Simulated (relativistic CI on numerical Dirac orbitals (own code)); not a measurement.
# Relativistic CI calculation, with input and output: Mo³⁺

- system: Mo³⁺.
- method: Dirac-Coulomb-Breit CI, KLI orbitals optimised for each configuration, model QED (radiative potential, 1s self-energy scaled to tabulated hydrogen-like ionisation energies), valence Slater integrals scaled by 0.7, multiplet model of core-to-valence dipole absorption in a parametric crystal field (relativistic CI on numerical Dirac orbitals, in-house)

### Input
```
atom Mo  Z=42  charge=3  electrons=39
nucleus A=98  rms_radius_fm=4.4091
hamiltonian dirac-coulomb  breit=on  qed=on  c_scale=1
orbitals kli  potential=per-configuration
slater_scale 0.7
correlation none
mixing on
configurations
  [Kr] 4d3
  [He] 2s2 2p5 3s2 3p6 3d10 4s2 4p6 4d4
end
absorption L2,3 T=300 lorentz=1.6 gauss=0.5
crystal_field Oh 10Dq=6000
```

Hardware: 1 CPU thread, shared host.

The program writes its results to a structured record and prints no log; tables and figures of this report are taken from that record.

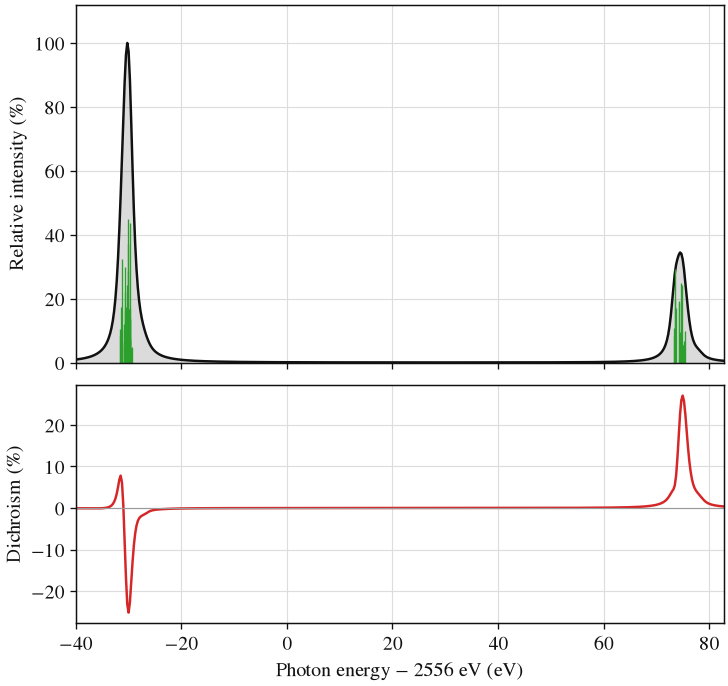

L₂,₃ X-ray absorption of Mo³⁺, [Kr] 4d³, in a field of Oh symmetry with 10Dq = 6,000 cm⁻¹. Sticks are the strongest transitions, on a scale of their own. Multiplet model: relativistic Dirac–Coulomb–Breit theory, one configuration a step, Slater integrals scaled by 0.7, 300 K, Voigt broadening (Lorentzian 1.6 eV, Gaussian 0.5 eV full widths), computed with a radial Dirac CI code. Dichroism is for the ground state at zero temperature, magnetised by an exchange field of 10 meV on Sz. The main maxima lie at 2525.8 eV (100) and 2630.5 eV (34), heights in % of the largest; the centroid is at 2555.9 eV. The lower edge holds 0.71 of the intensity (branching ratio, edges parted at 2580 eV), and the core spin-orbit splitting of the orbitals is 109 eV. The ground state has S = 1.50. The circular dichroism (Δm = −1 less Δm = +1) is largest at 2631.0 eV, 27 % of the isotropic maximum; its integrals over the lower and upper edge are −0.024 and 0.055 of the sum over the three polarisations. The magnetised ground state has ⟨Lz⟩ = 0.49 and ⟨Sz⟩ = −1.48.

### Key numbers

| quantity | value |
| --- | --- |
| outcome | converged |
| CPU time | 1.3 s |

### Notes

To bear in mind: free-ion energies, so absolute edge positions are off by a few eV from solids.
